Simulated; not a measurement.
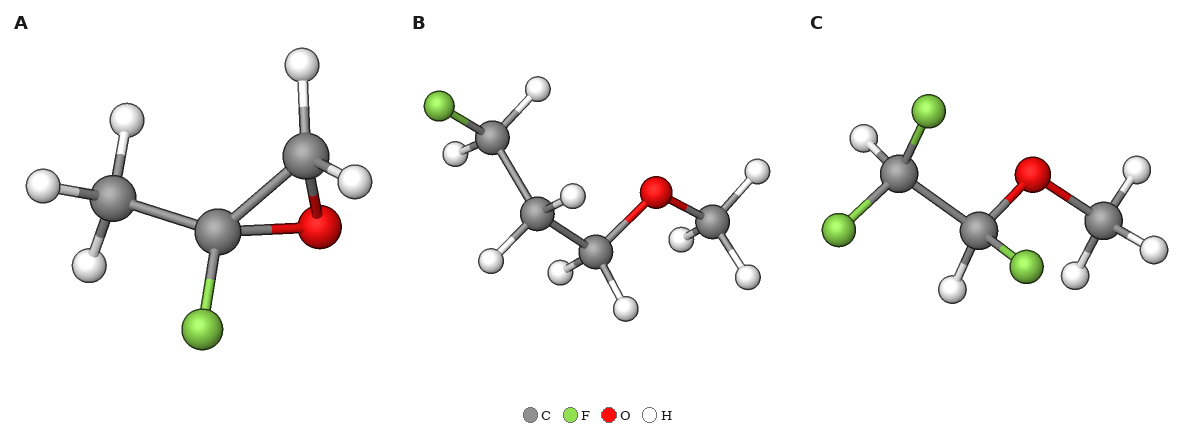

```sh
dft run in.yaml --threads 8 --pin off --events-out ev --progress --plain --max-ram 18278MiB
```

```yaml
crystal:
  periodic: [false, false, false]
  atoms:
    - {symbol: C, position_ang: [-1.244177, -0.758268, 1.220927]}
    - {symbol: O, position_ang: [-0.089656, -0.034217, 0.837296]}
    - {symbol: C, position_ang: [0.074334, 0.079509, -0.508488]}
    - {symbol: F, position_ang: [-0.892590, 0.879633, -1.067459]}
    - {symbol: C, position_ang: [1.440787, 0.701475, -0.759185]}
    - {symbol: F, position_ang: [1.693649, 0.685733, -2.087586]}
    - {symbol: F, position_ang: [1.463897, 1.979253, -0.341520]}
    - {symbol: H, position_ang: [-1.248849, -1.753040, 0.759558]}
    - {symbol: H, position_ang: [-1.203165, -0.862636, 2.303359]}
    - {symbol: H, position_ang: [-2.154470, -0.223782, 0.939948]}
    - {symbol: H, position_ang: [0.010542, -0.891905, -1.022401]}
    - {symbol: H, position_ang: [2.226696, 0.143045, -0.240549]}
basis:
  gaussian: {orbitals: "def2-QZVPP.json"}
hamiltonian: {xc: {name: wB97M-V}}
output: {orbitals: {seedname: orbitals}}
```

Question: Which panel shows the molecule in this file?

Answer: C. The file holds C3H5F3O, `CO[C@@H](F)C(F)F`.

Of two of the runs behind this (inputs of 12 to 15 atoms), the shorter took 6.5 s of wall time and the longer 13 s, on 8 threads of Arm Neoverse V2. Of these: wB97M-V/def2-QZVPP single point, 13 s. The hosts were shared, so the times are rough. The program was a development build.
